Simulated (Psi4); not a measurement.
# NOF (nitrosyl fluoride): CCSD(T)/cc-pVDZ (ints tolerance 1e-06, sweep point 3)

Aim: the vertical ionisation energy of NOF (nitrosyl fluoride) at CCSD(T)/cc-pVDZ (ints tolerance 1e-06, sweep point 3), from 2 runs. 

Program for the calculation: Psi4 1.11.

4 further runs of the same task are left out: 4 set aside as unsound or not needed.

## 1. The molecule

NOF: 3 atoms, total charge 0, spin state singlet. SMILES: `O=NF`. The coordinates come from a PBE0-D4/def2-TZVP relaxation.

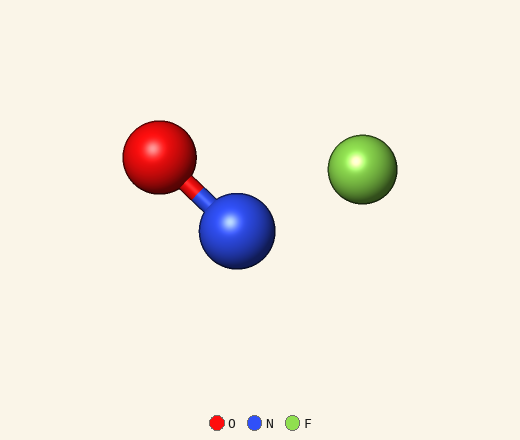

The structure, seen from a chosen angle (oxygen red, nitrogen blue, fluorine green).

## 2. A single-point energy at CCSD(T)/cc-pVDZ (ints tolerance 1e-06, sweep point 3)

fno.dat reads:

```
memory 1600 MB

molecule m {
  0 1
  O      0.868350     0.242970     0.504740
  N      0.148930    -0.482540     0.029910
  F     -1.017290     0.239580    -0.534650
  symmetry c1
}

set globals {
  basis cc-pVDZ
  puream true
  scf_type direct
  num_frozen_docc 3
  ints_tolerance 1e-06
  maxiter 60
}

e, wfn = energy("ccsd(t)", return_wfn=True)
```

On the command line:

```
psi4 fno.dat fno.out -n 1
```

fno.out:

```text
[...]
  Running in c1 symmetry.
[...]
  Nuclear repulsion =   66.472921694977643
[...]
  Multiplicity = 1
[...]
  Nalpha       = 12
  Nbeta        = 12
[...]
    Number of basis functions: 42
[...]
   @DF-RHF iter   1:  -228.55163733000094   -6.86696e-01   1.10046e-02 DIIS/ADIIS
[...]
   @RHF iter  22:  -228.63539133403773   -1.90425e-12   9.60995e-09 DIIS
[...]
    Orbital Energies [Eh]
    ---------------------
    Doubly Occupied:
       1A    -26.299712     2A    -20.737053     3A    -15.859337
       4A     -1.710722     5A     -1.559135     6A     -0.986646
       7A     -0.804330     8A     -0.782308     9A     -0.743031
      10A     -0.621019    11A     -0.613486    12A     -0.505792
[...]
  @RHF Final Energy:  -228.63539133403773
   => Energetics <=
    Nuclear Repulsion Energy =             66.4729216949776429
    One-Electron Energy =                -447.7714830662103509
    Two-Electron Energy =                 152.6631700371949876
    Total Energy =                       -228.6353913340377346
[...]
 Multipole Moments:
 ------------------------------------------------------------------------------------
     Multipole            Electronic (a.u.)      Nuclear  (a.u.)        Total (a.u.)
 ------------------------------------------------------------------------------------
 L = 1.  Multiply by 2.5417464519 to convert [e a0] to [Debye]
 Dipole X            :         -0.4360103            1.0164658            0.5804556
 Dipole Y            :         -0.0951707           -0.1919967           -0.2871674
 Dipole Z            :          0.0000000           -0.0000000            0.0000000
 Magnitude           :                                                    0.6476062
[...]
      * MP2 total energy                      = -229.181825934034521
[...]
      * CCSD total energy                     = -229.182893962956143
[...]
      * CCSD(T) total energy                  = -229.202519181410821
[...]
```

It took 8.7 s on 1 thread of Intel Xeon at 2.70GHz, shared host; peak memory 0.21 GiB.

## 3. The doublet cation

fno.in reads:

```
memory 1600 MB

molecule molecule1 {
  1 2
  O      0.868350     0.242970     0.504740
  N      0.148930    -0.482540     0.029910
  F     -1.017290     0.239580    -0.534650
  symmetry c1
}

set {
  reference       uhf
  puream          true
  scf_type        direct
  num_frozen_docc 3
  ints_tolerance  1e-06
  maxiter         100
}

E = energy("ccsd(t)/cc-pVDZ")
```

On the command line:

```
psi4 -i fno.in -o fno.out -n 1
```

fno.out:

```text
[...]
  Running in c1 symmetry.
[...]
  Nuclear repulsion =   66.472921694977643
[...]
  Multiplicity = 2
[...]
  Nalpha       = 12
  Nbeta        = 11
[...]
    Number of basis functions: 42
[...]
   @DF-UHF iter   1:  -227.95779890858304   -9.28572e-02   1.54771e-02 ADIIS/DIIS
[...]
   @UHF iter  40:  -228.20759461125942   -1.19371e-12   6.05935e-09 DIIS
[...]
   @S^2 Observed:                1.020863625E+00
[...]
    Orbital Energies [Eh]
    ---------------------
    Alpha Occupied:
       1A    -26.744887     2A    -21.218267     3A    -16.218169
       4A     -2.137110     5A     -2.007384     6A     -1.393447
       7A     -1.251680     8A     -1.197183     9A     -1.162292
      10A     -1.043124    11A     -1.040020    12A     -0.973737
    Alpha Virtual:
      13A     -0.282306    14A     -0.149499    15A      0.192447
      16A      0.562816    17A      0.575944    18A      0.580429
      19A      0.679608    20A      0.724363    21A      0.780030
      22A      0.803154    23A      1.105249    24A      1.155235
      25A      1.180253    26A      1.533337    27A      1.549089
[...]
  @UHF Final Energy:  -228.20759461125942
   => Energetics <=
    Nuclear Repulsion Energy =             66.4729216949776429
    One-Electron Energy =                -438.2247607892804240
    Two-Electron Energy =                 143.5442444830433715
    Total Energy =                       -228.2075946112594238
  UHF NO Occupations:
  HONO-2 :   10  A 1.9504871
  HONO-1 :   11  A 1.9127275
[...]
 Multipole Moments:
 ------------------------------------------------------------------------------------
     Multipole            Electronic (a.u.)      Nuclear  (a.u.)        Total (a.u.)
 ------------------------------------------------------------------------------------
 L = 1.  Multiply by 2.5417464519 to convert [e a0] to [Debye]
 Dipole X            :         -0.2735468            1.0164658            0.7429191
 Dipole Y            :         -0.0341697           -0.1919967           -0.2261663
 Dipole Z            :          0.0000000           -0.0000000            0.0000000
 Magnitude           :                                                    0.7765822
[...]
      * MP2 total energy                      = -228.688614613742629
[...]
      * CCSD total energy                     = -228.728907788270391
[...]
      * CCSD(T) total energy                     = -228.748034547715008
[...]
```

Run time: 14 s. Hardware: 1 thread of Intel Xeon at 2.70GHz, shared host; peak memory 0.22 GiB.

## 4. Results

At CCSD(T)/cc-pVDZ (ints tolerance 1e-06, sweep point 3), 3 core orbitals frozen:

| quantity | value |
| --- | --- |
| singlet NOF: total energy | -229.20252 Eh |
| singlet NOF: HOMO energy (Hartree–Fock orbitals) | -13.76 eV |
| singlet NOF: LUMO energy (Hartree–Fock orbitals) | 1.85 eV |
| singlet NOF: HOMO–LUMO gap (Hartree–Fock orbitals) | 15.62 eV |
| singlet NOF: correlation energy (3 core orbitals frozen) | -567.1 mEh |
| singlet NOF: (T) correction | -19.63 mEh |
| singlet NOF: T1 diagnostic | 0.021 |
| doublet cation: total energy | -228.74803 Eh |
| doublet cation: HOMO energy (Hartree–Fock orbitals) (highest over α and β) | -26.50 eV |
| doublet cation: LUMO energy (Hartree–Fock orbitals) (lowest over α and β) | -9.71 eV |
| doublet cation: correlation energy (3 core orbitals frozen) | -540.4 mEh |
| doublet cation: (T) correction | -19.13 mEh |
| doublet cation: ⟨S²⟩ of the reference determinant | 1.021 |
| doublet cation: T1 diagnostic | 0.075 |
| vertical ionisation energy (to the doublet cation) | 12.367 eV |

**Reading.** The vertical ionisation energy comes to 12.37 eV (1193 kJ/mol). The T1 diagnostic (singlet NOF) of 0.021 is above the customary mark for such species, so a single reference may not serve. The triples (singlet NOF) make up 3.5 % of the correlation energy. ⟨S²⟩ (doublet cation) is 1.02 where a pure doublet has 0.75: the reference is spin-contaminated. The T1 diagnostic (doublet cation) of 0.075 is above the customary mark for such species, so a single reference may not serve. The triples (doublet cation) make up 3.5 % of the correlation energy.
